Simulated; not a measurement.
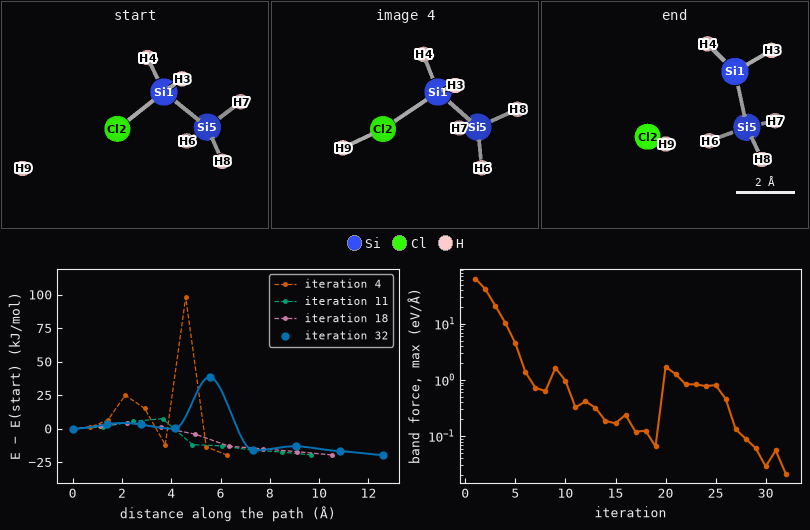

NEB run on Si$_{2}$H$_{6}$Cl (multiplicity 2), made up at the start of Si₂H₅Cl and H. Images are numbered from 0 (start) to 8 (end). The plot follows the band through its iterations. A ball-and-stick model, seen at a tilt.

Method: UKS revPBE-D4/cc-pVDZ. Settings: 7 movable images; climbing image; force threshold 0.03 eV/Å; iteration limit 60; starting path through a guess of the saddle point.

Q: Judge this run.

A: The run is converged, with reservations. The band converged in 32 iterations. The largest component of the band force went from 64 to 0.022 eV/Å. The climbing image converged on the top of the path. Its vibrational analysis gives one imaginary mode (600i cm⁻¹), as a transition state must have. The first iteration put the highest image at 1480.0 kJ/mol. The highest point, image 4, lies 38.6 kJ/mol above the start and 58.2 kJ/mol above the end; the end is at −19.6 kJ/mol relative to the start. The profile has 3 maxima (images 1, 4, 6) with a dip at image 3, 5 (+0.3 kJ/mol, −16.1 kJ/mol), so the process runs in steps.

Limits of the set-up: the start holds two separate molecules, 3.6 Å apart at their closest, whose relative position is a soft coordinate.

Cost: 8.5 min on 2 threads of Intel(R) Xeon(R) Platinum 8175M CPU @ 2.50GHz (Skylake/Cascade Lake), with other jobs on the host, peak memory 0.2 GiB.
